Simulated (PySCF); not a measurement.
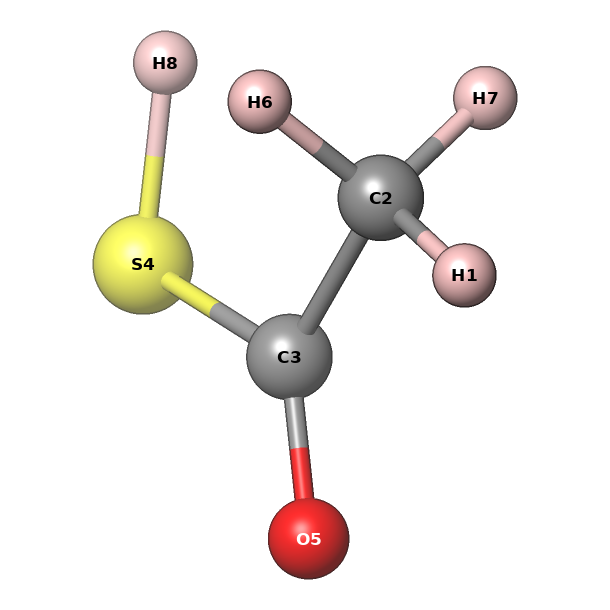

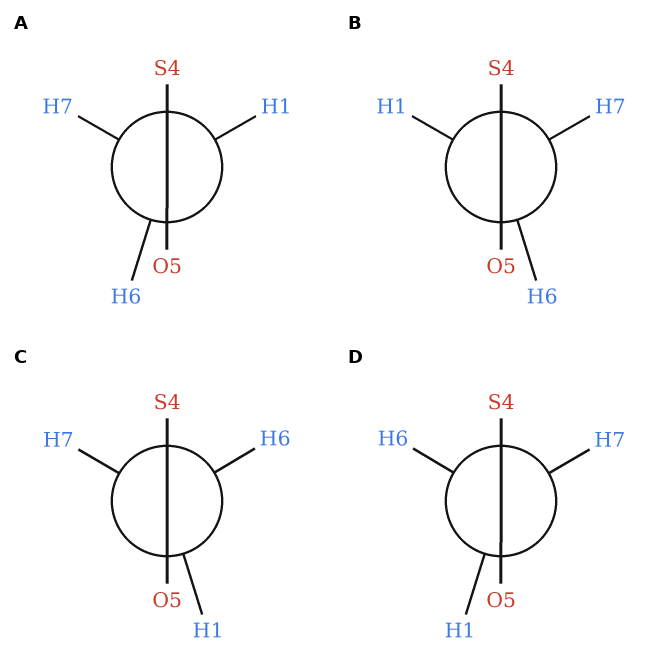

Depth is shown by fading: the farther an atom, the more it takes the colour of the background. Bonds that would overlap in a projection are set slightly apart. The geometry was computed by an optimisation with PBE0-D4/def2-TZVP. No frequency run is at hand to confirm it as a minimum.

Question: Which Newman projection shows the view along C3–C2, with C3 in front?

Answer: C. The torsion angle S4–C3–C2–H1 is 180°, antiperiplanar (anti).

Timing: the PBE0-D4/def2-TZVP run behind this (8 atoms in its input) needed 6.3 min of wall time on 4 threads of Intel Xeon at 2.5 GHz. The host was shared, so the time is rough.
